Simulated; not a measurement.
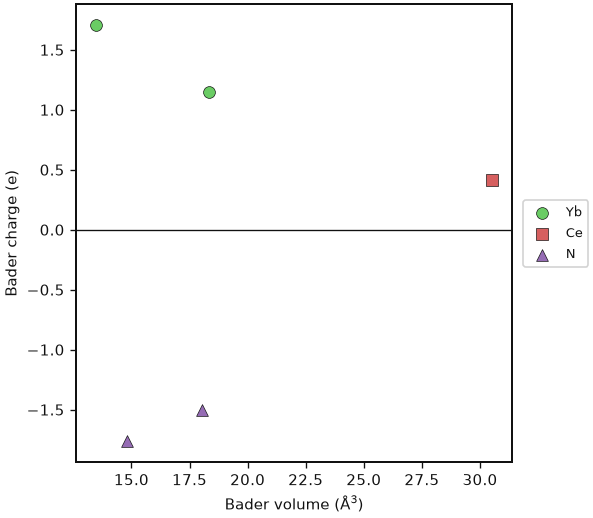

Bader charges of the atoms (positive: electrons lost), against the volumes of their basins.

Calculation on Yb2CeN2 (interface cell), 5 atoms in the cell.

Method: DFT with a composed functional (0.39 PBE + 0.61 B88 exchange, PBE correlation), PAW plane waves, no spin polarisation, 6×6×2 k mesh, 420 eV cutoff.

### Which way does charge flow, and how much?

The Bader charges are Yb from +1.15 to +1.71 e, Ce +0.41 e and N from −1.76 to −1.50 e. Summed over the cell, Yb gives up most (2.9 e) and N takes most (3.3 e).

### Which atoms take the most room?

Ce has the largest basins, 30.5 Å³ on average, and Yb the smallest, 15.9 Å³.

### Are all Yb atoms alike?

The charges of the Yb atoms differ by up to 0.56 e, so they sit on unlike sites.

The atoms aren't at rest in this cell (largest force 3.6 eV/Å), so the relaxed material can differ. Spin-orbit coupling is left out, which matters for Yb.

Run time: the run behind this (5 atoms in its input) took 76 s on one thread (processor not recorded). The program was a development build.
